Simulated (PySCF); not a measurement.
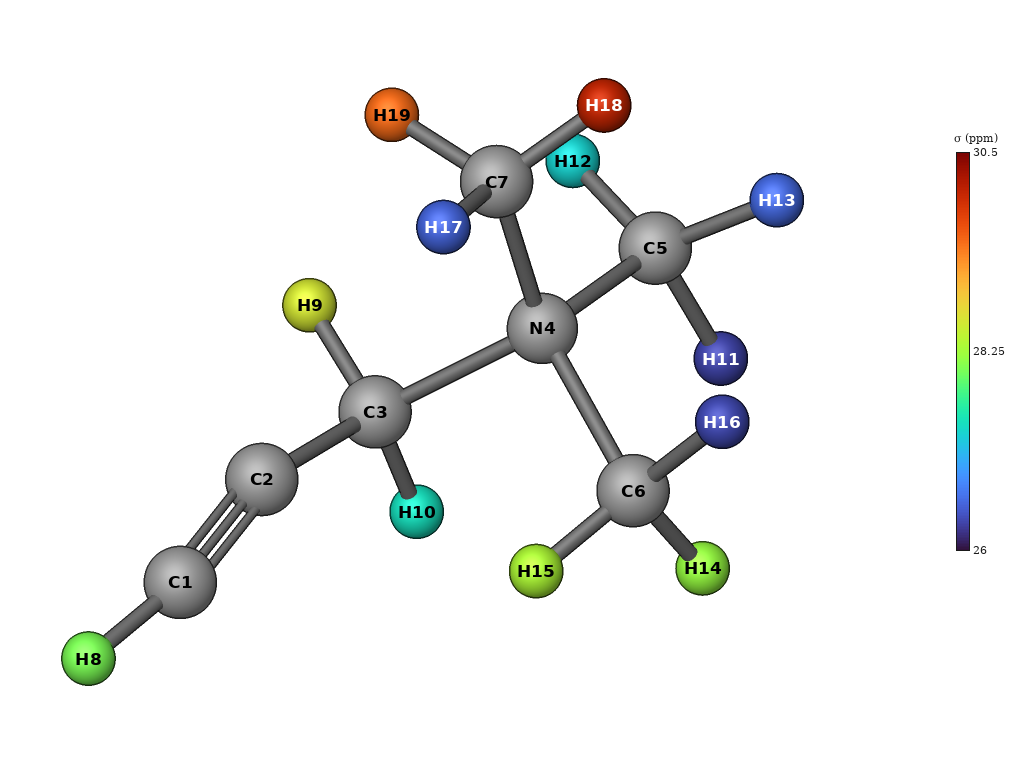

Atoms are coloured by their isotropic NMR shieldings (H only, the others grey). State: charge +1, singlet. Geometry: a frame of a GFN2-xTB molecular-dynamics simulation, not a minimum. Level of theory: GIAO PBE0/pcSseg-1 NMR shielding, non-relativistic, gas phase (PySCF 2.14.0).

Give the isotropic NMR shieldings of the H atoms atom by atom.

```csv
atom,σ (ppm)
H8,28.05
H9,28.59
H10,27.45
H11,26.33
H12,27.33
H13,26.58
H14,28.20
H15,28.33
H16,26.36
H17,26.53
H18,30.03
H19,29.49
```

Cost: the PBE0/pcSseg-1 NMR shielding run behind this (19 atoms in its input) needed 44 s of wall time on one thread (processor not recorded).
